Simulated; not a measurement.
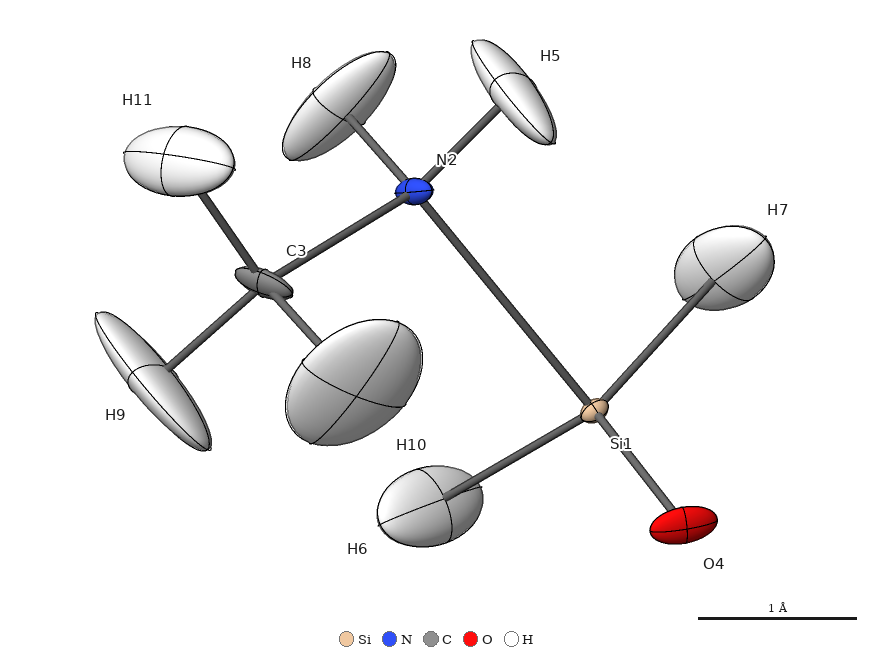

Displacement ellipsoids at the 50 % level, from the internal vibrations of the free molecule (harmonic, no overall translation or rotation; no half-axis is drawn under 0.075 Å). Vibrations computed with RKS PBE0-D4/def2-TZVP. Temperature: 400 K.

### Which atom moves most?

H9, with U_eq = 0.0669 Å².

### Does H9 move more along its bond or across it?

Across it: the root-mean-square amplitude is 0.117 Å along the bond and up to 0.391 Å across, since bending and torsion are softer than stretching.

List U_eq and the three principal root-mean-square amplitudes for each kind of atom.

```
atom  U_eq (Å²)   rms amplitudes (Å)
 Si1     0.0020  0.023, 0.038, 0.062
  N2     0.0055  0.042, 0.054, 0.108
  C3     0.0085  0.030, 0.076, 0.137
  O4     0.0092  0.026, 0.079, 0.144
  H5     0.0468  0.086, 0.136, 0.338
  H6     0.0446  0.093, 0.163, 0.314
  H7     0.0408  0.094, 0.172, 0.290
  H8     0.0447  0.084, 0.141, 0.328
  H9     0.0669  0.084, 0.202, 0.391
 H10     0.0654  0.088, 0.249, 0.356
 H11     0.0416  0.100, 0.147, 0.305
```

The PBE0-D4/def2-TZVP vibrational analysis behind this (11 atoms in its input) took 1.8 min on 4 threads (processor not recorded). The program was a development build.
